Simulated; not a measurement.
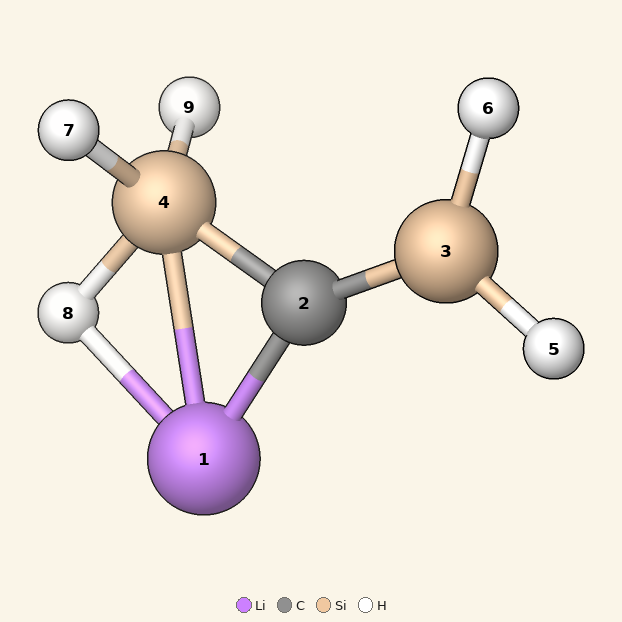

The geometry was computed by an optimisation with PBE0-D4/def2-TZVP. No frequency run is at hand to confirm it as a minimum.

Which atoms are bonded, and how long are the bonds?

```csv
bond,length (Å)
Li1–C2,1.930
Li1–Si4,2.514
Li1–H8,2.019
C2–Si3,1.681
C2–Si4,1.795
Si3–H5,1.488
Si3–H6,1.494
Si4–H7,1.494
Si4–H8,1.552
Si4–H9,1.494
```

The PBE0-D4/def2-TZVP run behind this (9 atoms in its input) took 21 s (wall time) on 2 threads of Intel Xeon at 2.6 GHz. The host was shared, and the program was a development build.
